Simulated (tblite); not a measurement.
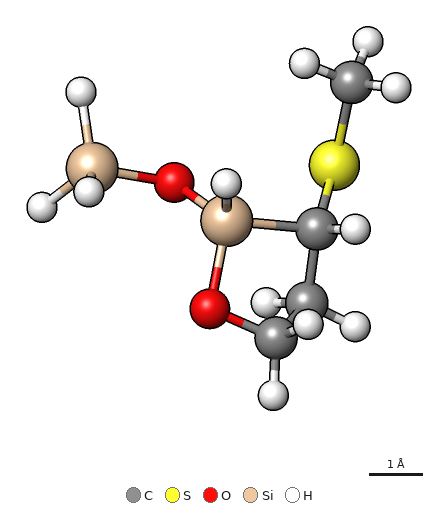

Starting structure of C$_{4}$H$_{12}$O$_{2}$SSi$_{2}$. The picture is a ball-and-stick view, seen face on.

Theory: GFN2-xTB geometry optimisation, gas phase in tblite 0.8.0.

```xyz
21

C    -2.0925   -1.8653    1.4017
S    -1.8701   -1.2199   -0.2981
C    -1.1568    0.4176   -0.1393
C    -1.0094    1.1377   -1.4939
C    -0.0995    2.2713   -1.0556
O     1.1364    1.7016   -0.7347
Si    0.6726    0.3734    0.2626
O     1.3183   -1.0909   -0.3163
Si    2.9730   -1.2327    0.1219
H    -2.6203   -2.8364    1.3834
H    -1.1192   -2.0216    1.8945
H    -2.7326   -1.1809    2.0146
H    -1.6679    1.0710    0.6034
H    -1.9580    1.4664   -1.9091
H    -0.4432    0.5135   -2.1895
H    -0.4990    2.7239   -0.1254
H     0.0007    3.0467   -1.8354
H     0.9375    0.5883    1.6755
H     3.7582   -1.3367   -1.1095
H     3.4004   -0.0599    0.9011
H     3.0624   -2.4501    0.9475
```

> Predict the outcome.

After 138 geometry steps the energy has fallen by 28.6 kcal/mol. H19 moves most after the best rigid fit: 1.55 Å. By element the largest moves are H 1.55 Å, O 1.42 Å, Si 0.74 Å, C 0.65 Å, S 0.52 Å. Some distances before and after: Si7–Si9 2.809 → 3.147 Å, O6–Si7 1.724 → 1.629 Å, Si7–O8 1.702 → 1.606 Å, C3–Si7 1.874 → 1.916 Å. Among the angles between lasting bonds that change: Si7–O8–Si9 110.5° → 152.6°, C5–O6–Si7 102.1° → 114.2°, S2–C3–H13 114.4° → 106.3°. Among other motions, torsion angles change about Si7–O8 by about 145°, O8–Si9 by about 130°, C4–C5 by about 30°.

Final geometry:

```xyz
21

C    -1.4630   -1.9597    1.2628
S    -1.3956   -1.3783   -0.4521
C    -1.1068    0.3995   -0.1432
C    -0.9121    1.1396   -1.4651
C    -0.1055    2.3998   -1.1484
O     0.8878    2.0884   -0.1970
Si    0.5021    0.8539    0.7926
O     1.6266   -0.2928    0.8220
Si    2.4878   -1.4960    0.1317
H    -1.6810   -3.0220    1.2264
H    -0.5040   -1.7840    1.7416
H    -2.2551   -1.4356    1.7909
H    -1.9977    0.7706    0.3698
H    -1.8535    1.3876   -1.9550
H    -0.3300    0.5044   -2.1361
H    -0.7576    3.1735   -0.7270
H     0.3930    2.8014   -2.0335
H     0.3272    1.2794    2.1700
H     2.2391   -1.5438   -1.3067
H     3.8711   -1.1611    0.4540
H     2.0181   -2.7078    0.8019
```

The end point in the same view:

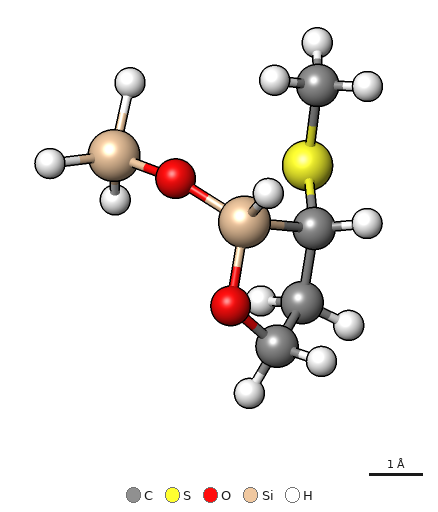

Time and hardware: the GFN2-xTB geometry optimisation behind this (21 atoms in its input) took 2.7 s (wall time) on one thread of Arm Neoverse N1, with a peak memory of 0.18 GiB. The host was shared with other jobs, which can slow a run.
